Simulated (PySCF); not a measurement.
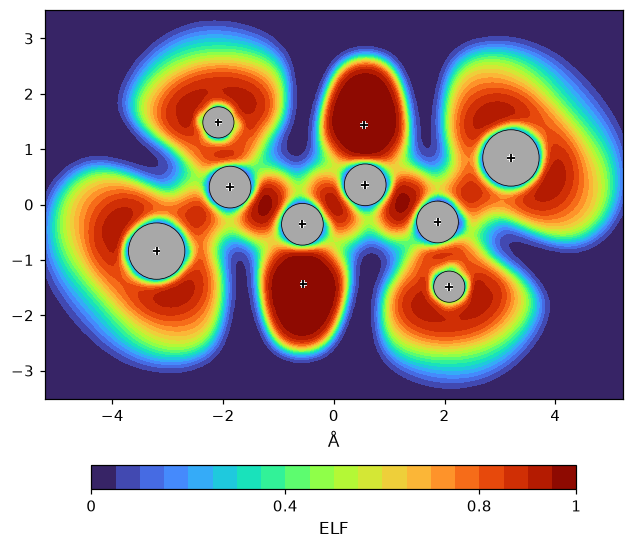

The ELF on a plane through atoms (crosses mark nuclei in the plane; grey discs cover the cores).

Level of theory: PBE0/def2-SVPD, SCF density, gas phase (PySCF 2.14.0).

Candidates:
A. C₅H₇FO
B. C₃H₁₂BPSi (SMILES CC(C)BP[SiH3])
C. C₄H₂Cl₂O₂ (SMILES O=C(Cl)/C=C/C(=O)Cl)

Question: Which candidate gave the map?

Answer: Candidate C: C₄H₂Cl₂O₂ on the molecular plane, which holds O, C, Cl and H. C–O (1.19 Å): the ELF peaks at about 0.85 between the atoms (a short, multiple covalent bond). C–C (1.34 Å): the ELF peaks at about 0.95 between the atoms (a multiple bond).

Run times: 3 timed runs behind this (TDDFT PBE0/def2-SVPD; inputs of 10 to 18 atoms) took 24 to 45 s of wall time each, on one thread of AMD EPYC 9R45 or Intel Xeon Platinum 8259CL. The hosts were shared, so the times are rough.
